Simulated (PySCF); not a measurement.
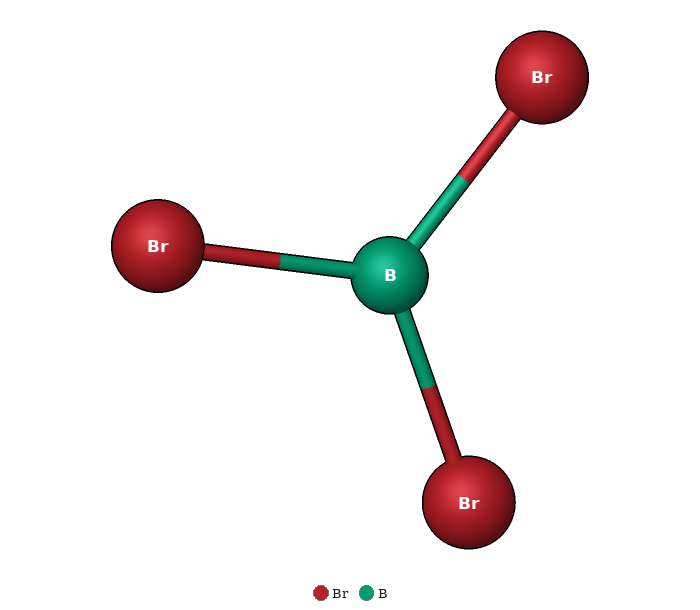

The geometry was computed by an optimisation with GFN2-xTB. No frequency run is at hand to confirm it as a minimum. Properties computed with B3LYP/pcJ-1 (pcSseg-1 on Br), gas phase (PySCF 2.14.0).

Computed properties:

The species is BBr3 (`BrB(Br)Br`).
- HOMO energy (Kohn–Sham orbital): −7.97 eV
- LUMO energy (Kohn–Sham orbital): −2.11 eV
- HOMO–LUMO gap: 5.86 eV

The geometry is semi-empirical. Around B, Br such bond lengths and angles can be off by a tenth of an ångström or more and by several degrees, and values that hang on the shape move with them.

The PySCF run behind this (4 atoms in its input) took 9.1 s on one thread (processor not recorded).
